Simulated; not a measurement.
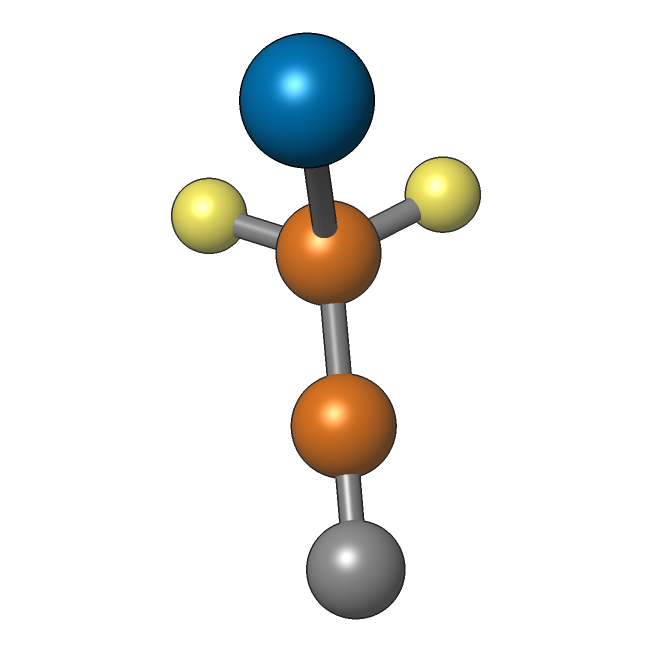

The picture shows a molecular structure as a ball-and-stick model. Every bond is drawn as one stick, whatever its order. Colours: aluminium blue, carbon orange, oxygen grey, hydrogen yellow.

Charge +1, singlet. The geometry was computed by an optimisation with PBE-D4/def2-SVP. No frequency run is at hand to confirm it as a minimum.

Describe the molecule.

It has 6 atoms: 2 carbon, 2 hydrogen, 1 aluminium and 1 oxygen (C₂H₂AlO⁺). The point group is Cs. Coordination: 1 C tetrahedral; 1 C linear.

Time and hardware: the run behind this (6 atoms in its input) needed 58 s of wall time on 2 threads of Arm Neoverse V1. The host was shared, and the program was a development build.
